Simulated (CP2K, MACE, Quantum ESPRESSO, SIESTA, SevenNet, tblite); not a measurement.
# Predicting plane-wave site energies from CP2K double zeta, BLYP+D3(BJ): S in place of Se in twisted Janus MoSSe bilayer, 21.79° (42 atoms)

The cell holds 42 atoms: 14 Mo, 14 S and 14 Se. Cell: a = 8.519 Å, b = 8.519 Å, c = 21.660 Å, α = 90.0°, β = 90.0°, γ = 120.0°. It derives from MoSeS (Janus MoSSe). Janus MoSSe (a = 3.22 Å) under Janus MoSSe (a = 3.22 Å), bilayer, commensurate cell of 7 unit cells a layer, twist 21.79 deg; facing planes 3.2 Å apart; 12 Å of vacuum; layers as built, displaced by a Gaussian of 0.01 Å. Then the atoms were relaxed with SevenNet 0 in the fixed cell. Regions: layer 1, 21 atoms (7 Mo, 7 S and 7 Se); layer 2, 21 atoms (7 Mo, 7 S and 7 Se). Vacuum lies along c.

Calculated with Quantum ESPRESSO 7.5: PBE+D3(BJ); plane waves, SSSP efficiency, 45/360 Ry; k-points Γ. BLYP+D3(BJ): DZVP-MOLOPT-SR, GTH-BLYP potentials, 600 Ry; k-points Γ. Each row is one cell with S in place of Se, relaxed with SevenNet 0; both levels solve the same cells, and energies are counted from site Se12 at each level.

| energy from CP2K double zeta, BLYP+D3(BJ) (eV) | energy from plane waves (eV) | site |
| --- | --- | --- |
| 0.000 | 0 | Se12 |
| 0.003 | 2.48e-4 | Se21 |
| 0.034 | 0.02019 | Se24 |
| 0.050 | ? | ? |
| 0.052 | 0.02365 | Se42 |

**Question.** Fit a straight line to the rows given and interpolate to the withheld row.

Worked fit:

Take u as the energy from CP2K double zeta, BLYP+D3(BJ) and v as that from plane waves.

```
    u (eV)     v (eV)
         0          0
0.00331200  2.4800e-4
 0.0338490  0.0201850
 0.0515470  0.0236500
```

With n = 4: mean u = 0.0221770, mean v = 0.0110207, Σ(u − ū)² = 0.0018465, Σ(u − ū)(v − v̄) = 9.255e-4. Slope b = 9.255e-4 / 0.0018465 = 0.50122; intercept a = v̄ − b ū = -9.479e-5.

At the withheld site u = 0.05014, and v = a + b u.

Prediction at 0.050: 0.02504 eV. The run gave 0.02331 eV, so the fit is high by 0.0017 eV (7.4 % of the value).

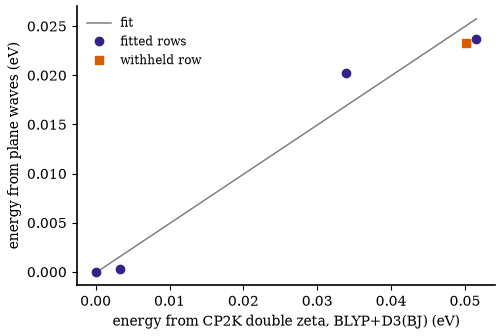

The fit, the rows that it rests on and the withheld row.

The slope of 0.50 says that CP2K double zeta, BLYP+D3(BJ) stretches the spread of the sites. Taken as it stands, without the line, its value misses the withheld site by 0.027 eV. Among the rows given, the largest miss of the fit is at 0.034, by 0.0033 eV (14 % of the range of the table).

Limits: Few sites, one cell. The geometries are those of SevenNet 0, not of DFT.

Measured cost of this study's runs, whether or not they are used above (42 atoms), on shared hosts:

| program | run | level | formula | k-mesh | basis | hardware | runs | wall time |
| --- | --- | --- | --- | --- | --- | --- | --- | --- |
| Quantum ESPRESSO's pw.x | SCF | PBE+D3(BJ) | MoSeS | 1×1×1 | – | 2 MPI ranks of Arm Neoverse V2 | 1 | 4.5 min |
| Quantum ESPRESSO's pw.x | SCF | PBE+D3(BJ) | Mo14Se13S15 | 1×1×1 | – | 2 MPI ranks of Arm Neoverse V2 | 5 | 4.4 to 4.8 min each |

[Logs are printed without paths, hosts, clocks, repeated set-up lines and the standing remarks that a program may print on its own settings, such as how far it seeks lower states.]

[Hosts, paths, dates, database ids (printed as entryN), source tags and the programs' standing remarks are cut or masked in the printed files.]
